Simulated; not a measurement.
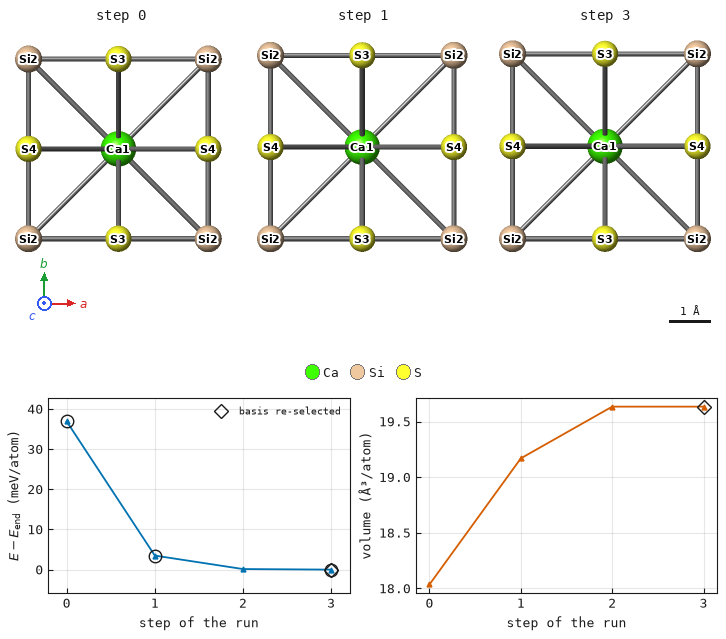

Frames of a relaxation of a crystal of CaSiS$_{3}$ (a generated structure, set up in Pm-3m) (coarse preliminary run), marked on the history of the run. A ball-and-stick model of the cell of the calculation, seen along the c axis.

Theory: DFT PBE, scalar-relativistic, plane waves, PAW. Settings: plane-wave cutoff 420 eV; k-point mesh 4 × 4 × 4; occupations gaussian; smearing width 0.1 eV; no spin polarisation; cell and atoms relaxed; force threshold 0.04 eV/Å; at most 70 steps.

Question: Describe the path.

Answer: After 2 accepted moves (3 points after the start) the energy has fallen by 36.9 meV per atom. All forces vanish by symmetry, so only the cell relaxes. Pressure: 7.66 GPa at the start and 0.29 GPa at the end. The SCF was repeated once at an unchanged geometry on a basis and grid sized afresh for the cell, which shifted the energy by 0.1 meV per atom at most. The atoms keep their places relative to the cell (all moves are under 0.005 Å). The drawn cell changes as follows: a = b = c 4.484 → 4.613 Å (+2.9 %); the volume changes by +8.9 %. Near-neighbour distances that change, for instance: Ca–S 3.171 → 3.262 Å, S–Si 2.242 → 2.307 Å. The space group stays Pm-3m (No. 221). Energy changes below include the shifts from bases selected anew. From step 0 to 1: volume +6.3 %, energy −33.4 meV per atom. From step 1 to 3: volume +2.4 %, energy −3.5 meV per atom.

| step | E − E(0), meV/atom | pressure, GPa | volume, Å³/atom | note |
| --- | --- | --- | --- | --- |
| 0 | 0.00 | 7.66 | 18.036 |  |
| 1 | -33.40 | 2.10 | 19.169 |  |
| 2 | -36.75 | 0.28 | 19.634 |  |
| 3 | -36.89 | 0.29 | 19.634 | same geometry, new basis |

Cost: the PBE cell relaxation behind this (5 atoms in its input) needed 3.5 s on one thread of Intel Xeon 6975P-C (Granite Rapids), with a peak memory of 0.41 GiB. The command was `dft run input.yaml --threads 1 --pin off --max-ram 2048MiB --backend cpu --events-out ev --progress --plain --runs-dir out`. The host was shared with other jobs. The program was a development build.
